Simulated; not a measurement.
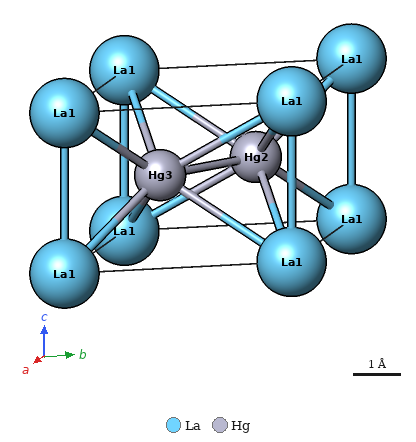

**Figure 1.** The input geometry (ball-and-stick view of the cell of the calculation, seen slightly off an axis; atoms are numbered from 1 in the order of the input).

Single-point calculation of LaHg2

The run: single-point calculation of LaHg2 (P6/mmm, 3 atoms in the cell). Method and program: DFT, PBE, plane waves, norm-conserving potentials, no spin polarisation.

The structure was built on a prototype by a generator; it need not be a known phase. Figures and captions count atoms from 1; the log counts them from 0 in places.

Input
```yaml
crystal:
  lattice:
    - [5.051740841379, 2.799042321693e-33, 9.510412310907e-34]
    - [-2.525870420689, 4.374935901969, -9.687360832089e-18]
    - [1.029751365622e-33, -1.211177727151e-17, 3.506155894628]
  atoms:
    - { symbol: La, position: [2.765356045555e-34, 5.318369599432e-35, -3.709206150687e-68] }
    - { symbol: Hg, position: [0.3333333333333, 0.6666666666667, 0.5] }
    - { symbol: Hg, position: [0.6666666666667, 0.3333333333333, 0.5] }
basis:
  ecutwfc: 420
  ecutrho_ratio: 4
kpoints:
  mp_grid: { grid: [8, 8, 6] }
hamiltonian:
  xc: pbe
  pseudopotentials: { kind: nc }
scf:
  occupations: { method: gaussian, width: 0.05 }
output:
  forces: true
  stress: true
```

Hardware: 4 threads of Arm Neoverse N1, 98 GiB of memory available, shared host.

Launch command:
```bash
dft run input.yaml --threads 4 --pin off --max-ram 6144MiB --backend cpu --events-out ev --progress --plain --runs-dir out
```

Output
```
Warning: basis.ecutwfc = 420 eV is below the records' recommended 1496.626244 eV, and the density's cutoff is lower with it unless basis.ecutrho_ratio is high enough to keep the records' density cutoff: compare with a run at a higher cutoff
Warning: basis.ecutrho_ratio = 4 (ecutrho = 1680 eV) is below the records' recommended 5986.504974 eV
Engine: dft, aarch64-unknown-linux-gnu
Pseudopotentials: kind: nc
Pseudopotential: La, nc, valence charge 11, recommended cutoff 1496.626244 eV (normal), La.nc.paw
Pseudopotential: Hg, nc, valence charge 20, recommended cutoff 897.975746 eV (normal), Hg.nc.paw
Functional definition: PBE
  parameter kappa = 0.804
  parameter beta = 0.06672455060314922
  exchange = pbe_x(kappa = kappa, mu = beta*pi^2/3)
  correlation = pbe_c(beta = beta)
Crystal: 3 atoms, lattice volume = 77.490 Å³
Basis set: ecut = 420 eV, 1529 PW (Γ), exchange–correlation on 72×72×48 points (8 copies of the dense FFT grid, shifted against one another)
Bands: 30, of which v1, the nominal top of the filled ones, is band 26 counted from 1 (25 counted from 0)
Symmetry: 24 space group operations
Space group: P6/mmm (ITA 191), of the structure as read, at distance tolerance 4.3e-5 Å
k-points: 40 of 384
Non-local potential: La, projectors of the file, l = 0: 2, l = 1: 2, l = 2: 2, l = 3: 2
Non-local potential: Hg, projectors of the file, l = 0: 2, l = 1: 2, l = 2: 2, l = 3: 1
Initial density: superposition of atomic densities (chi_scale 0.1, normalization cell, long waves kept (reshape's long-wave potential 0.00 eV rms))
Initial wavefunctions: pseudopotential atomic-orbital guess
Functional: x = pbe(κ = 0.804, μ = 0.2195149727645171), c = pbe(β = 0.06672455060314922)
SCF iter   1: F=—  HF=-10010.646596 eV  |F-HF|=—  |Δ(HF+E_count)|=         —  Δρ=1.36e-1  dr2=2.67e1  ethr=3.10e-3  ⟨swp⟩=7.7  Hψ=5230  notcnv=0
preconditioner: auto → Kerker (q_TF=auto, 2.545 Å⁻¹)  [metal: Δε(μ)=0.034 eV  Ē_g=8.477 eV  σ=0.050 eV  W_gap=0.34  n_scr=26 (ndim 8)  ℏωp=24.2 eV  f_vac=0.000  D(μ)=0.72/eV (n_scr^D=0)]
SCF iter   2: F=—  HF=-10005.195232 eV  |F-HF|=—  |Δ(HF+E_count)|=    5.45e0  Δρ=4.63e-2  dr2=3.94e0  ethr=3.10e-3  ⟨swp⟩=3.2  Hψ=2971  notcnv=0  defer=12
SCF iter   3: F=—  HF=-10004.393102 eV  |F-HF|=—  |Δ(HF+E_count)|=   8.02e-1  Δρ=1.43e-2  dr2=2.69e-1  ethr=3.10e-3  ⟨swp⟩=3.9  Hψ=2357  notcnv=0  defer=11
SCF iter   4: F=—  HF=-10004.325680 eV  |F-HF|=—  |Δ(HF+E_count)|=   6.74e-2  Δρ=3.74e-3  dr2=1.72e-2  ethr=5.27e-4  ⟨swp⟩=3.7  Hψ=2359  notcnv=0  defer=7
SCF iter   5: F=—  HF=-10004.321788 eV  |F-HF|=—  |Δ(HF+E_count)|=   3.89e-3  Δρ=1.49e-3  dr2=1.24e-3  ethr=3.37e-5  ⟨swp⟩=2.1  Hψ=2152  notcnv=0  defer=7
SCF iter   6: F=—  HF=-10004.321725 eV  |F-HF|=—  |Δ(HF+E_count)|=   6.34e-5  Δρ=3.20e-4  dr2=1.23e-4  ethr=2.43e-6  ⟨swp⟩=2.5  Hψ=2256  notcnv=0  defer=7
SCF iter   7: F=—  HF=-10004.321725 eV  |F-HF|=—  |Δ(HF+E_count)|=   2.23e-7  Δρ=8.60e-5  dr2=8.59e-6  ethr=2.41e-7  ⟨swp⟩=2.0  Hψ=1646  notcnv=0  defer=7
SCF iter   8: F=—  HF=-10004.321720 eV  |F-HF|=—  |Δ(HF+E_count)|=   5.29e-6  Δρ=2.94e-5  dr2=4.12e-7  ethr=1.68e-8  ⟨swp⟩=2.1  Hψ=2035  notcnv=0  defer=7
SCF iter   9: F=-10004.321720 eV  HF=-10004.321720 eV  |F-HF|=1.10e-8  |Δ(HF+E_count)|=   9.08e-8  Δρ=4.06e-6  dr2=2.16e-8  ethr=1.96e-10  ⟨swp⟩=4.6  Hψ=4477  notcnv=0
SCF 1 converged in 9 iterations: F = -10004.321720 eV  dr2 = 2.16e-8
```

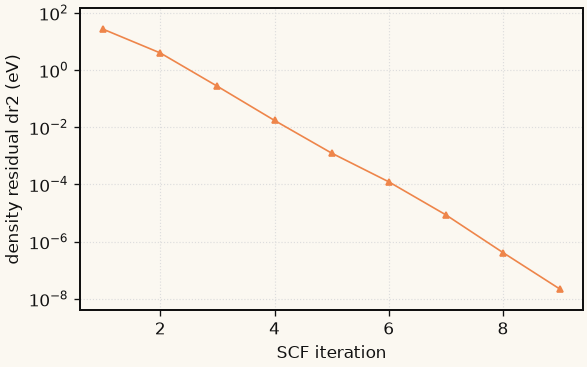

**Figure 2.** Convergence of the self-consistent field: density residual dr2 against the SCF iteration. The residual falls at every step.

```
SCF converged after 9 iterations
Free energy (F): -10004.321720 eV
Harris-Foulkes:  -10004.321720 eV  (|F-HF|=1.10e-8)
Internal energy: -10004.318581 eV  (E = F + TS)
E sigma→0 (E₀):  -10004.320151 eV
Entropy (-TS):   -0.003139 eV (-1.046 meV/atom)
Fermi energy:    15.136001 eV
--- Per-component energies (eV) ---
  E_band       = -813.121624
  E_kinetic    = 2778.451290
  E_local      = -7789.441376  (includes V_loc(G=0)·N_el)
  E_nonlocal   = 445.482730
  E_hartree    = 2509.680133
  E_xc         = -1724.139163
  E_vxc        = -1266.975780  (∫ρ·V_xc dr)
  E_ewald      = -6224.352196
  E_smearing   = -0.003139  (= −TS)
  E_closure    = 0.000000  (closes the sum)
  Σ components = -10004.321720   (vs F -10004.321720, Δ=0.00e0)
--- Forces (eV/Å), atoms counted from 1 ---
  atom   1  La    -0.00000000     0.00000000     0.00000000
  atom   2  Hg    -0.00000000     0.00000000     0.00000000
  atom   3  Hg     0.00000000    -0.00000000    -0.00000000
  max |Σ_I F_I| component: 3.70e-17 eV/Å
--- Stress (GPa, compression-positive) ---
        2.597626      -0.000000       0.000000
       -0.000000       2.597626       0.000000
        0.000000       0.000000       1.897157
  P = ⅓ Tr σ = 2.3641 GPa (23.641 kbar)
```

Summary

```json
{"quantity": "outcome", "value": "converged"}
{"quantity": "space group (tolerance 0.01 Å)", "value": "P6/mmm (191)"}
{"quantity": "electrons treated", "value": "51"}
{"quantity": "free energy", "value": "−10004.3217 eV"}
{"quantity": "Fermi energy", "value": "15.136 eV"}
{"quantity": "pressure", "value": "2.36 GPa"}
{"quantity": "largest force (length of the vector)", "value": "under 0.001 eV/Å"}
{"quantity": "wall time", "value": "2.4 s (CPU time 8.7 s)"}
{"quantity": "peak memory", "value": "0.35 GiB"}
```

Settings chosen away from the usual ones: hamiltonian.pseudopotentials = {"kind": "nc"}. Warnings of the run: the cutoff is below the recommended one. Spin–orbit coupling is left out, which matters for Hg.
